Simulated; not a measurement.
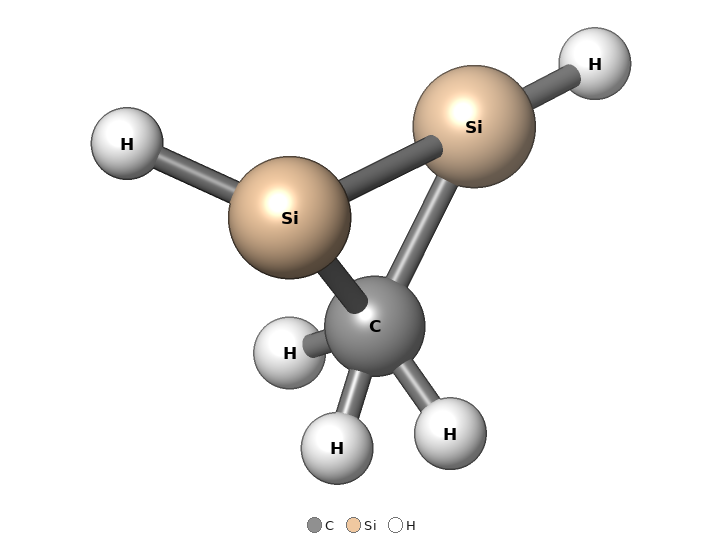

The structure as it stands in the input.

Input file:

```yaml
crystal:
  periodic: [false, false, false]
  atoms:
    - {symbol: C, position_ang: [-0.480734, 0.366049, -0.645220]}
    - {symbol: Si, position_ang: [0.203733, 0.976538, 0.945841]}
    - {symbol: Si, position_ang: [0.433409, -1.130989, 0.105827]}
    - {symbol: H, position_ang: [-1.569596, 0.288956, -0.738583]}
    - {symbol: H, position_ang: [-0.074652, 0.784469, -1.572701]}
    - {symbol: H, position_ang: [0.073146, 2.341006, 1.520787]}
    - {symbol: H, position_ang: [-0.680069, 0.066466, -1.642273]}
    - {symbol: H, position_ang: [-0.362141, -2.167308, 0.787594]}
basis:
  gaussian: {orbitals: def2-SVP}
total_charge: 1
hamiltonian: {xc: pbe, dispersion: d4}
relax: {f_tol: 0.03, max_steps: 250}
```

Command:

```sh
dft run in.yaml --threads 2 --pin off --events-out ev --progress --plain --max-ram 4352MiB
```

What the program printed (its end):

```
mean field -16848.63089155 eV, -619.1757648521 hartree, gradient 2.5e-5 eV, S^2 0.000000; 1 other end points of the search recorded, 0 dependent functions left out
the calculation of the forces begins
reference -16848.63092554 eV, -619.1757661013 hartree; 19, 19 occupied and 56, 56 virtual orbitals, 840 factors
Total energy: -16848.77006068 eV, -619.1808792234 hartree
Atom 0 at    -0.803872     0.651900    -1.139887 Å, force     0.013877    -0.008613    -0.001262 eV/Å
Atom 1 at     0.232868     0.253037     0.356186 Å, force     0.007077    -0.016625    -0.014788 eV/Å
Atom 2 at     1.338330    -1.617487     1.113741 Å, force    -0.001843     0.014870    -0.008033 eV/Å
Atom 3 at    -1.845281     0.871157    -0.824446 Å, force     0.002224    -0.000360     0.003680 eV/Å
Atom 4 at    -0.377824     1.573757    -1.594217 Å, force    -0.004767     0.001117     0.000113 eV/Å
Atom 5 at     0.114874     1.186887     1.537649 Å, force    -0.000863     0.011607     0.014430 eV/Å
Atom 6 at    -0.787294    -0.159824    -1.891720 Å, force    -0.002964     0.003833     0.000790 eV/Å
Atom 7 at    -0.328705    -1.234241     1.203967 Å, force    -0.012741    -0.005828     0.005071 eV/Å
Dipole moment:     0.093197    -0.075593     0.012879 e Å
```

The run behind this (8 atoms in its input) took 21 s on 2 threads of Arm Neoverse V1. The host was shared, and the program was a development build.
